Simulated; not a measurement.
C$_{2}$H$_{6}$Cl$_{2}$NSc

```yaml
atoms:
  - { symbol: C, position_ang: [-0.6495, -0.8446, 1.1470] }
  - { symbol: C, position_ang: [1.1610, -0.6355, -0.4444] }
  - { symbol: Cl, position_ang: [0.2076, 2.5050, -2.4190] }
  - { symbol: Cl, position_ang: [-2.8857, 2.1471, 0.3087] }
  - { symbol: N, position_ang: [-0.0797, -0.0926, 0.0546] }
  - { symbol: Sc, position_ang: [-0.9040, 1.4928, -0.6712] }
  - { symbol: H, position_ang: [0.0353, -0.8882, 2.0165] }
  - { symbol: H, position_ang: [-0.8707, -1.8897, 0.8543] }
  - { symbol: H, position_ang: [-1.5922, -0.3855, 1.4863] }
  - { symbol: H, position_ang: [1.5484, -0.0230, -1.2747] }
  - { symbol: H, position_ang: [1.0347, -1.6698, -0.8200] }
  - { symbol: H, position_ang: [1.9405, -0.6678, 0.3419] }
```

Geometry: PBE0-D4/def2-SVP.

These are results of isolated molecule in a Gaussian basis; Kohn-Sham density functional theory, functional PBE0, not measurements.

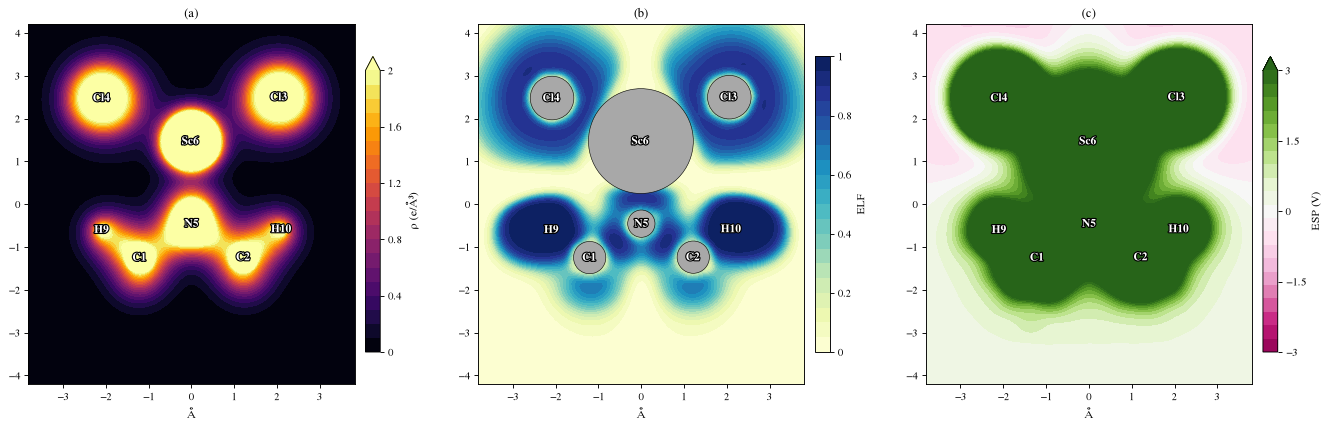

Figure 1. (a) total electron density; (b) electron localisation function; (c) molecular electrostatic potential on the plane of atoms C1, Sc6 and N5. Grey discs cover the atomic cores in the ELF map.

**Describe what can be read from this map.**

- The plane passes through C, Cl, N, Sc and H nuclei.
- C–N (1.44 Å): the density is about 1.9 e/Å³ at the midpoint; the ELF peaks at about 0.90 between the atoms, as expected for a covalent bond.
- Sc–N (1.93 Å): the density is about 0.85 e/Å³ at the midpoint; the ELF peaks at about 0.90 in the valence shell of N, 0.6 Å from its nucleus, and is about 0.30 at the midpoint.
- Sc–Cl (2.31 Å): ρ at the midpoint is about 0.52 e/Å³; the ELF peaks at about 0.85 in the valence shell of Cl, 0.8 Å from its nucleus, and is about 0.35 at the midpoint.
- C–Sc (2.97 Å): the density is about 0.66 e/Å³ at the midpoint; the ELF is about 0.65 at the midpoint.
- C–H (1.10 Å): the density is about 1.9 e/Å³ at the midpoint; the ELF climbs to about 1 towards the hydrogen, as it does in any bond to H: an ordinary covalent bond to hydrogen.
- Outside the dense part of the molecule the potential is most negative (−0.8 V) near Cl3 and Cl4.

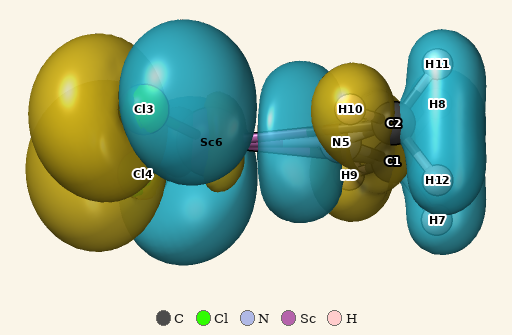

Figure 2. The HOMO−1 at ±0.06 Å⁻³ᐟ² (yellow and cyan are the two phases), seen from one side.

**What is the character of this orbital?**

By Hirshfeld shares it lies mainly on Cl3 (about 30 %), Cl4 (about 30 %), N5 (about 15 %) and Sc6 (about 10 %); largely a combination of lone pairs on Cl3, Cl4 and N5. Its energy is −8.86 eV.

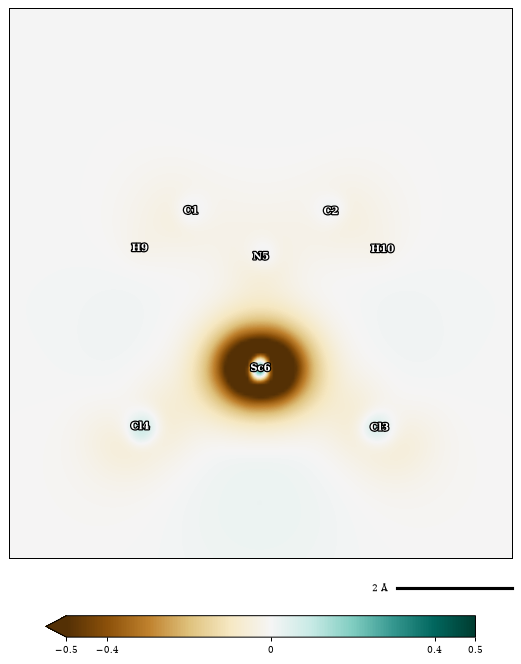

Figure 3. The LUMO on the plane of atoms Sc6, C2 and H10 (values in Å⁻³ᐟ²; the overall sign is arbitrary).

**What is the character of this orbital?**

By Hirshfeld shares it lies mainly on Sc6 (about 90 %). Its energy is −2.32 eV.

The run behind this (12 atoms in its input) took 12 s on 2 threads of Arm Neoverse V2. Launch command: `dft run input.yaml --threads 2 --pin off --max-ram 6090MiB --events-out events.jsonl --progress --plain --runs-dir runs`. The host was shared, so the time is rough. The program was a development build.
